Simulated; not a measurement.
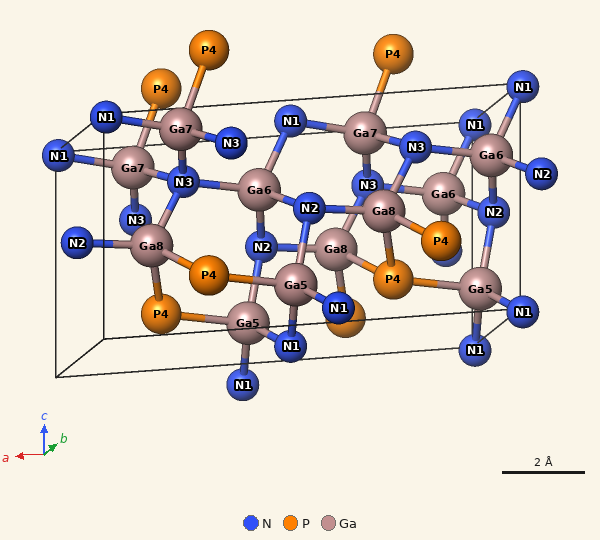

*The structure as given in the input (ball-and-stick view of the cell 2 times as large as that of the calculation, set on its symmetry axes, seen at an oblique angle; bonded neighbours outside the cell are drawn too; atoms are numbered from 1 in the order of the input). An atom can appear more than once, as a periodic image.*

Near neighbours in the periodic cell (some may lie outside the picture): N has 4 Ga at 1.94 to 2.04 Å; P has 4 Ga at 2.23 to 2.28 Å; Ga has 3 N at 1.96 to 2.04 Å and 1 P at 2.25 to 2.28 Å; Ga has 4 N at 1.99 to 2.04 Å; Ga has 2 N at 1.94 to 1.96 Å and 2 P at 2.23 Å.

Run report: Ga₄PN₃, single-point calculation (part 1 of 2)

System: Ga₄PN₃ (8 atoms in the cell).
Method: DFT, PBE with spin-orbit coupling, plane waves, PAW.

The structure was built on a prototype by a generator; it need not be a known phase. The geometry comes from this level: r2SCAN. Figures and captions count atoms from 1; the log counts them from 0 in places.

## Input file
```yaml
crystal:
  lattice:
    - [5.5605501458, -1.6759205627, -0.0162778085]
    - [5.5605501458, 1.6759205627, -0.0162778085]
    - [-1.0277769958, 0.0, 5.7197938781]
  atoms:
    - { symbol: "N", position: [0.0061550573, 0.0061550573, 0.0154549852] }
    - { symbol: "N", position: [0.4937059992, 0.4937059992, 0.4862859905] }
    - { symbol: "N", position: [0.7487351893, 0.7487351893, 0.2490588559] }
    - { symbol: P, position: [0.2528163967, 0.2528163967, 0.7516147793] }
    - { symbol: Ga, position: [0.4611287331, 0.4611287331, 0.8209007804] }
    - { symbol: Ga, position: [0.9305047454, 0.9305047454, 0.3107119964] }
    - { symbol: Ga, position: [0.1848997398, 0.1848997398, 0.0932254904] }
    - { symbol: Ga, position: [0.6720541393, 0.6720541393, 0.5227471221] }
kpoints:
  mp_grid: { grid: [8, 8, 4] }
  band_path:
    path:
      - [0.0, 0.0, 0.0]
      - [-0.2734676231, 0.2734676231, 0.0]
      - [0.2734676231, 0.7265323769, 0.0]
      - [0.5, 0.5, 0.0]
      - [0.5, 0.5, -0.5]
      - [0.2653957836, 0.7346042164, -0.5]
      - [-0.2653957836, 0.2653957836, -0.5]
      - [0.0, 0.0, -0.5]
      - [0.0, 0.5, -0.5]
      - [0.1, 0.1, 0.0]
      - [0.0, 0.0, -0.05]
      - [0.05, 0.05, -0.05]
    npoints: 1
hamiltonian:
  xc: pbe
scf:
  occupations: { method: fermi_dirac, width: 0.02 }
  n_extra_bands: 12
magnetization:
  noncollinear: true
  spin_orbit: true
output:
  forces: true
  stress: true
  eigenvalues: true
  write_density: true
  write_potential: true
  elf: true
  volumetric_format: npy
```

Run on 4 threads of Intel Xeon (Sapphire Rapids), 32 GiB of memory available, shared host.

Launched with:
```bash
dft run input.yaml --threads 4 --pin off --max-ram 6451MiB --backend cpu --events-out ev --progress --plain --runs-dir out
```

## What the program printed
```
scf.n_extra_bands = 12 over 72 filled bands (N_el = 72.0): the run solves 84 bands
Engine: dft, x86_64-unknown-linux-gnu
Pseudopotentials: kind: paw_fr
Pseudopotential: N, paw_fr, valence charge 5, recommended cutoff 420 eV (normal), N.paw#standard-fr
Pseudopotential: P, paw_fr, valence charge 5, recommended cutoff 420 eV (normal), P.paw#standard-fr
Pseudopotential: Ga, paw_fr, valence charge 13, recommended cutoff 420 eV (normal), Ga.paw#standard-fr
Functional definition: PBE
  parameter kappa = 0.804
  parameter beta = 0.06672455060314922
  exchange = pbe_x(kappa = kappa, mu = beta*pi^2/3)
  correlation = pbe_c(beta = beta)
non-collinear run that drives no moment, with spin-orbit: no starting moment large enough to seed its density (crystal.atoms[].spin), no starting occupations that ask for one, no magnetisation constraint and no magnetic field, so the semilocal B_xc is pinned to zero
Crystal: 8 atoms, lattice volume = 106.550 Å³
Basis set: ecut = 420 eV, 2083 PW (Γ), exchange–correlation on 80×80×80 points (8 copies of the dense FFT grid, shifted against one another)
Bands: 84, of which v1, the nominal top of the filled ones, is band 72 counted from 1 (71 counted from 0)
Symmetry: 2 space group operations + 2 with time reversal
Magnetic group: BNS 8.33 (UNI 40), of the structure as read, at distance tolerance 4.7e-5 Å
k-points: 78 of 256 (time reversal used)
Projection manifold: j_resolved (fully-relativistic pseudo-atomic orbitals)
Non-local potential: N, projectors of the file, l = 0: 2, l = 1: 4, l = 2: 2
Non-local potential: P, projectors of the file, l = 0: 2, l = 1: 4, l = 2: 4
Non-local potential: Ga, projectors of the file, l = 0: 2, l = 1: 4, l = 2: 6, l = 3: 2
PAW form: soft (Blöchl's): semilocal exchange-correlation on the pseudo side does not see the compensation charge
PAW one-centre angular grid: N, 110 points (default); XC on 64 Gauss nodes
PAW one-centre angular grid: P, 110 points (default); XC on 64 Gauss nodes
PAW one-centre angular grid: Ga, 590 points (default); XC on 64 Gauss nodes
Initial density: superposition of atomic densities (chi_scale 0.1, normalization cell, long waves kept (reshape's long-wave potential 0.19 eV rms))
Initial wavefunctions: pseudopotential atomic-orbital guess
Functional: x = pbe(κ = 0.804, μ = 0.2195149727645171), c = pbe(β = 0.06672455060314922)
SCF iter   1: F=—  HF=-17044.196436 eV  |F-HF|=—  |Δ(HF+E_count)|=         —  Δρ=7.75e-2  dr2=6.96e0  dr2_m=0.00e0 (ungated)  ethr=3.10e-3  |M|=0.00e0 ∫|m|=0.00e0 μB  |m|>n=0.0e0 m-floor=0.0e0 τ_xc=0.0e0  β_m=0.30  ⟨swp⟩=7.0  Hψ=30952  notcnv=0  defer=2
preconditioner: auto → Resta (q_TF=auto, 2.556 Å⁻¹)  ε∞=5.2  [insulator: Δε(μ)=1.281 eV  Ē_g=14.981 eV  σ=0.020 eV  W_gap=1.00  n_scr=32 (ndim 8)  ℏωp=30.5 eV  f_vac=0.000  D(μ)=0.00/eV (n_scr^D=0)  ε∞_Penn≈5.2]
spin=Noncollinear: Resta preconditioning applied to the charge; magnetization (m_x, m_y, m_z) channels mix plain (no charge-response kernel on spin).
SCF iter   2: F=—  HF=-17042.958958 eV  |F-HF|=—  |Δ(HF+E_count)|=    1.24e0  Δρ=4.96e-2  dr2=2.88e0  dr2_m=0.00e0 (ungated)  ethr=3.10e-3  |M|=0.00e0 ∫|m|=0.00e0 μB  |m|>n=0.0e0 m-floor=0.0e0 τ_xc=0.0e0  β_m=0.52  ⟨swp⟩=2.0  Hψ=9442  notcnv=0  defer=520
SCF iter   3: F=—  HF=-17042.193371 eV  |F-HF|=—  |Δ(HF+E_count)|=   7.66e-1  Δρ=1.43e-2  dr2=2.76e-1  dr2_m=0.00e0 (ungated)  ethr=3.10e-3  |M|=0.00e0 ∫|m|=0.00e0 μB  |m|>n=0.0e0 m-floor=0.0e0 τ_xc=0.0e0  β_m=0.61  ⟨swp⟩=3.2  Hψ=8896  notcnv=0  defer=520
SCF iter   4: F=—  HF=-17042.145543 eV  |F-HF|=—  |Δ(HF+E_count)|=   4.78e-2  Δρ=4.24e-3  dr2=2.03e-2  dr2_m=0.00e0 (ungated)  ethr=3.83e-4  |M|=0.00e0 ∫|m|=0.00e0 μB  |m|>n=0.0e0 m-floor=0.0e0 τ_xc=0.0e0  β_m=0.75  ⟨swp⟩=3.5  Hψ=10830  notcnv=0  defer=510
SCF iter   5: F=—  HF=-17042.151741 eV  |F-HF|=—  |Δ(HF+E_count)|=   6.20e-3  Δρ=2.48e-3  dr2=3.99e-3  dr2_m=0.00e0 (ungated)  ethr=2.82e-5  |M|=0.00e0 ∫|m|=0.00e0 μB  |m|>n=0.0e0 m-floor=0.0e0 τ_xc=0.0e0  β_m=0.65  ⟨swp⟩=2.3  Hψ=12120  notcnv=0  defer=510
SCF iter   6: F=—  HF=-17042.150289 eV  |F-HF|=—  |Δ(HF+E_count)|=   1.45e-3  Δρ=6.45e-4  dr2=4.33e-4  dr2_m=0.00e0 (ungated)  ethr=5.54e-6  |M|=0.00e0 ∫|m|=0.00e0 μB  |m|>n=0.0e0 m-floor=0.0e0 τ_xc=0.0e0  β_m=0.83  ⟨swp⟩=2.0  Hψ=12084  notcnv=0  defer=510
SCF iter   7: F=—  HF=-17042.150648 eV  |F-HF|=—  |Δ(HF+E_count)|=   3.58e-4  Δρ=1.75e-4  dr2=3.07e-5  dr2_m=0.00e0 (ungated)  ethr=6.02e-7  |M|=0.00e0 ∫|m|=0.00e0 μB  |m|>n=0.0e0 m-floor=0.0e0 τ_xc=0.0e0  β_m=0.85  ⟨swp⟩=2.4  Hψ=12656  notcnv=0  defer=510
SCF iter   8: F=—  HF=-17042.150644 eV  |F-HF|=—  |Δ(HF+E_count)|=   4.26e-6  Δρ=1.06e-4  dr2=1.09e-5  dr2_m=0.00e0 (ungated)  ethr=4.26e-8  |M|=0.00e0 ∫|m|=0.00e0 μB  |m|>n=0.0e0 m-floor=0.0e0 τ_xc=0.0e0  β_m=0.74  ⟨swp⟩=2.6  Hψ=12109  notcnv=0  defer=510
SCF iter   9: F=—  HF=-17042.150642 eV  |F-HF|=—  |Δ(HF+E_count)|=   1.51e-6  Δρ=2.36e-5  dr2=7.03e-7  dr2_m=0.00e0 (ungated)  ethr=1.51e-8  |M|=0.00e0 ∫|m|=0.00e0 μB  |m|>n=0.0e0 m-floor=0.0e0 τ_xc=0.0e0  β_m=0.87  ⟨swp⟩=2.0  Hψ=11674  notcnv=0  defer=510
SCF iter  10: F=—  HF=-17042.150643 eV  |F-HF|=—  |Δ(HF+E_count)|=   6.18e-7  Δρ=1.11e-5  dr2=1.41e-7  dr2_m=0.00e0 (ungated)  ethr=1.39e-10  |M|=0.00e0 ∫|m|=0.00e0 μB  |m|>n=0.0e0 m-floor=0.0e0 τ_xc=0.0e0  β_m=0.80  ⟨swp⟩=18.8  Hψ=55251  notcnv=0
SCF iter  11: F=-17042.150643 eV  HF=-17042.150643 eV  |F-HF|=1.22e-8  |Δ(HF+E_count)|=   4.35e-9  Δρ=5.49e-6  dr2=3.41e-8  dr2_m=0.00e0 (ungated)  ethr=1.39e-10  |M|=0.00e0 ∫|m|=0.00e0 μB  |m|>n=0.0e0 m-floor=0.0e0 τ_xc=0.0e0  ⟨swp⟩=8.0  Hψ=41564  notcnv=0
SCF 1 converged in 11 iterations: F = -17042.150643 eV  dr2 = 3.41e-8
  greatest PAW one-centre occupation: 0.995 electrons in one spin orbital (limit 2), on the Ga atom at site 5 (counted from 0), in its partial waves of l = 2
```

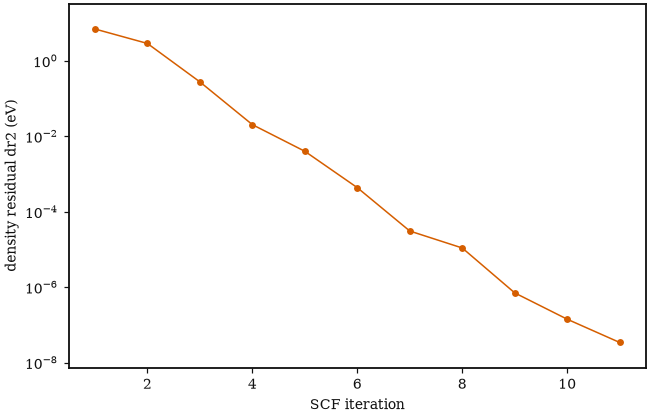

*Convergence of the self-consistent field: density residual dr2 against the SCF iteration.*

The residual falls at every step.

```
NSCF: frozen V_eff on 12 k-points
SCF converged after 11 iterations
Magnetization: |M| = 0.0000 μB,  M = (+0.0000, +0.0000, +0.0000) μB
Absolute magnetization: 0.0000 μB (∫|m|)
  site 0: m = (+0.0000, +0.0000, +0.0000) μB, |m| = 0.0000 μB  (R = 0.81 Å)
  site 1: m = (+0.0000, +0.0000, +0.0000) μB, |m| = 0.0000 μB  (R = 0.81 Å)
  site 2: m = (+0.0000, +0.0000, +0.0000) μB, |m| = 0.0000 μB  (R = 0.80 Å)
  site 3: m = (+0.0000, +0.0000, +0.0000) μB, |m| = 0.0000 μB  (R = 0.92 Å)
  site 4: m = (+0.0000, +0.0000, +0.0000) μB, |m| = 0.0000 μB  (R = 0.84 Å)
  site 5: m = (+0.0000, +0.0000, +0.0000) μB, |m| = 0.0000 μB  (R = 0.82 Å)
  site 6: m = (+0.0000, +0.0000, +0.0000) μB, |m| = 0.0000 μB  (R = 0.81 Å)
  site 7: m = (+0.0000, +0.0000, +0.0000) μB, |m| = 0.0000 μB  (R = 0.80 Å)
Free energy (F): -17042.150643 eV
Harris-Foulkes:  -17042.150643 eV  (|F-HF|=1.22e-8)
Internal energy: -17042.150163 eV  (E = F + TS)
E sigma→0 (E₀):  -17042.150403 eV
Entropy (-TS):   -0.000480 eV (-0.060 meV/atom)
Fermi energy:    10.242862 eV
--- Per-component energies (eV) ---
  E_band       = -84.132871
  E_kinetic    = 926.024160
  E_local      = -8243.770235  (includes V_loc(G=0)·N_el)
  E_nonlocal   = 1882.556400
  E_hartree    = 3801.298082
  E_xc         = -517.340766
  E_vxc        = -521.552593  (∫ρ·V_xc dr)
  E_paw        = -8919.261062  (= ΣΔE_a)
  E_vpaw       = -1729.991169  (= ΣTr[D̂ρ^β])
  E_aug_tail   = -0.000122  (compensation charges beyond the density's cutoff)
  E_ewald      = -5971.656620
  E_smearing   = -0.000480  (= −TS)
  E_closure    = 0.000000  (closes the sum)
  Σ components = -17042.150643   (vs F -17042.150643, Δ=0.00e0)
--- Forces (eV/Å), atoms counted from 1 ---
  atom   1  N     -0.07465236    -0.00000000    -0.01373189
  atom   2  N     -0.06620907     0.00000000     0.00855017
  atom   3  N      0.07197167    -0.00000000    -0.03821873
  atom   4  P      0.04960141     0.00000000     0.06002034
  atom   5  Ga     0.04222148    -0.00000000    -0.00907066
  atom   6  Ga     0.00498279     0.00000000    -0.00184562
  atom   7  Ga     0.01160758    -0.00000000    -0.00175742
  atom   8  Ga    -0.03948738    -0.00000000    -0.00392270
  max |Σ_I F_I| component: 3.61e-5 eV/Å
--- Stress (GPa, compression-positive) ---
        4.946024      -0.000000       0.075109
       -0.000000       4.604644       0.000000
        0.075109       0.000000       4.824020
  P = ⅓ Tr σ = 4.7916 GPa (47.916 kbar)
--- Band table (eV; the first three rows and the last of 78) ---
  k-point 0: bands = ["-6.6813", "-6.6813", "-6.2095", "-6.2095", "-6.0915", "-6.0915", "-5.2137", "-5.2137", "-5.2004", "-5.2004", "-5.1272", "-5.1272", "-5.0357", "-5.0357", "-4.9841", "-4.9841", "-4.9472", "-4.9472", "-4.8743", "-4.8743", "-4.8080", "-4.8080", "-4.7566", "-4.7566", "-4.7274", "-4.7274", "-4.6742", "-4.6742", "-4.6440", "-4.6440", "-4.6321", "-4.6321", "-4.5518", "-4.5518", "-4.5286", "-4.5286", "-4.4907", "-4.4907", "-4.4134", "-4.4134", "-4.3812", "-4.3812", "-3.3225", "-3.3225", "-3.2530", "-3.2530", "-1.1343", "-1.1343", "1.9312", "1.9312", "2.8719", "2.8719", "3.2132", "3.2132", "5.6857", "5.6857", "5.7890", "5.7890", "6.5761", "6.5761", "6.7738", "6.7738", "7.6714", "7.6714", "7.8585", "7.8585", "8.8355", "8.8355", "9.2499", "9.2499", "9.9631", "9.9631", "10.2106", "10.2106", "11.9570", "11.9570", "13.3867", "13.3867", "14.3517", "14.3517", "14.7812", "14.7812", "15.6719", "15.6719"]
```

Time and hardware: the run behind this (8 atoms in its input) took 71 s of wall time on 4 threads of Intel Xeon Platinum 8488C (Sapphire Rapids). The machine was shared, so the time is rough. The program was a development build.
